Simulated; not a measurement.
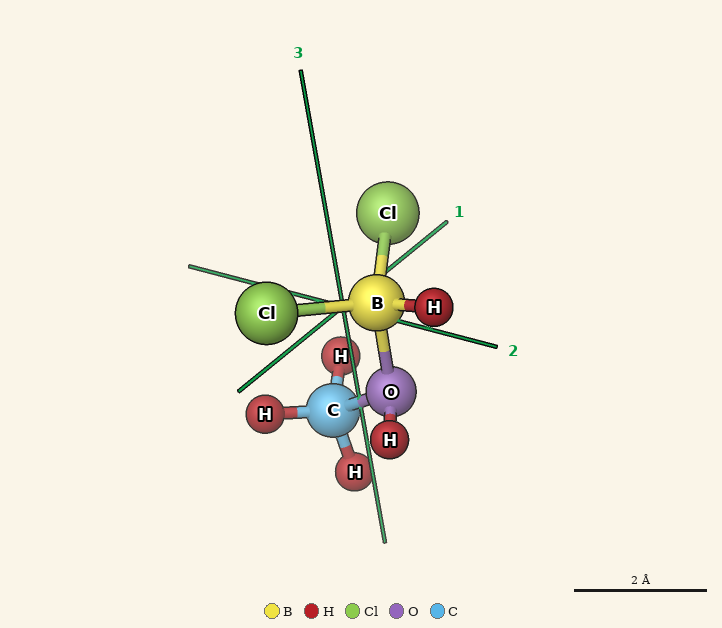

The three principal axes of inertia are drawn and numbered. Atoms fade into the background with distance from the viewer. The computed structure is the end point of a PBE0-D4/def2-TZVP optimisation. Masses are those of the most abundant isotopes; constants are for the rigid equilibrium geometry.

Which line is the a axis (least moment of inertia), which b and which c?

a is line 1, b is line 3, c is line 2; the moments are 166, 193, 306 u Å².

What kind of rotor is it, and what are its rotational constants in GHz?

An asymmetric top (C1): A = 3.04, B = 2.62, C = 1.65 GHz. Ray's parameter κ is 0.40, nearer the oblate limit.

Time and hardware: a run of the PBE0-D4/def2-TZVP calculation behind this (10 atoms in its input) took 57 s on 4 threads of Arm Neoverse V1. The host was shared, and the program was a development build.
